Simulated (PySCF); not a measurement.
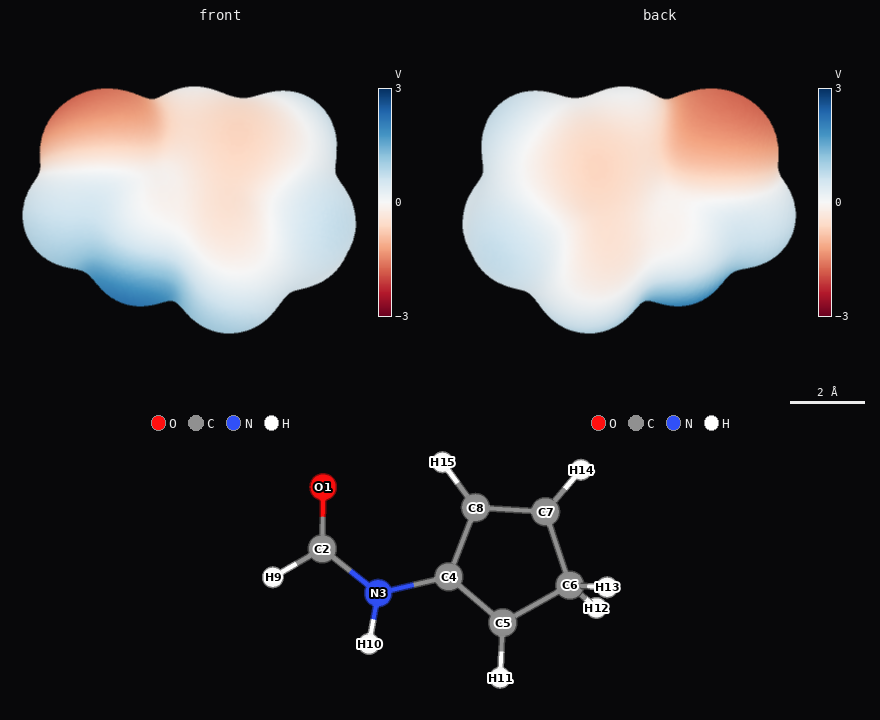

*C6H7NO (SMILES O=CNC1=CCC=C1). The electrostatic potential painted on the density surface at 0.001 e/bohr³, seen from the front and from behind; red is negative and blue positive. The bare structure is drawn below in the same view.*

Geometry: GFN2-xTB.

All numbers below come from PySCF, PBE0/def2-SVPD, SCF density, gas phase.

```yaml
atoms:
  - { symbol: O, position_ang: [2.3811, 1.4747, -1.1221] }
  - { symbol: C, position_ang: [2.5727, 0.3779, -0.6676] }
  - { symbol: N, position_ang: [1.6540, -0.4525, -0.1174] }
  - { symbol: C, position_ang: [0.2887, -0.2170, 0.0400] }
  - { symbol: C, position_ang: [-0.5895, -1.0765, 0.5928] }
  - { symbol: C, position_ang: [-1.9482, -0.4611, 0.5804] }
  - { symbol: C, position_ang: [-1.7019, 0.8656, -0.0588] }
  - { symbol: C, position_ang: [-0.4060, 0.9931, -0.3656] }
  - { symbol: H, position_ang: [3.5773, -0.0904, -0.6517] }
  - { symbol: H, position_ang: [1.9702, -1.3494, 0.2231] }
  - { symbol: H, position_ang: [-0.3843, -2.0536, 0.9895] }
  - { symbol: H, position_ang: [-2.3586, -0.3540, 1.5869] }
  - { symbol: H, position_ang: [-2.6628, -1.0579, 0.0094] }
  - { symbol: H, position_ang: [-2.4817, 1.5840, -0.2289] }
  - { symbol: H, position_ang: [0.0846, 1.8251, -0.8320] }
```

### Describe the electrostatic potential map.

The most negative region (about −1.7 V, or −39 kcal/mol for a unit charge) lies over O1, the most positive (about +2.1 V, or +48 kcal/mol for a unit charge) over H10. O1 is a likely acceptor of a hydrogen bond.

### How polar is the molecule by this calculation?

Its dipole moment is 3.74 D.

Cost: the TDDFT PBE0/def2-SVPD run behind this (15 atoms in its input) needed 38 s on one thread of Intel Xeon Platinum 8488C, with a peak memory of 0.85 GiB. The host was shared, so the time is rough.
